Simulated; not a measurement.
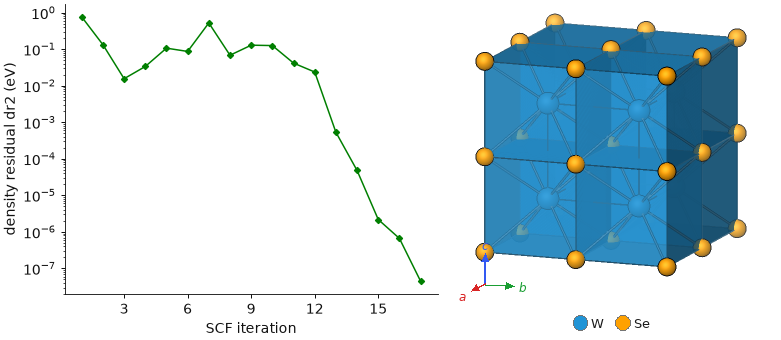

Beside the plot: the structure in its conventional cell.

The plot shows the SCF iterations of a calculation: density residual dr2. dr2 is the charge part; the magnetisation has a residual of its own.

WSe (Pm-3m, 2 atoms in the cell); the program, DFT PBE+U, scalar-relativistic, plane waves, PAW; cutoff 420 eV, 12×12×12 k-mesh, Fermi–Dirac smearing of 0.05 eV, collinear spins, U = 6.2 eV on W d.

Question: How did this run end?

Answer: It converged, after 17 iterations. The residual falls unevenly and jumps up by a factor of two or more 3 times on the way down. The program keeps the magnetisation out of the quasi-Newton mixer until iteration 11 and then restarts the mixer with it.

Question: Read the residual at the first and at the last step drawn.

Answer: It starts near 0.8 and ends near 4 × 10⁻⁸ eV.

Timing: a run of the calculation behind this (2 atoms in its input) needed 49 s (wall time) on one thread of Intel Xeon at 2.7 GHz, with a peak memory of 0.61 GiB. The host was shared with other jobs. The program was a development build.
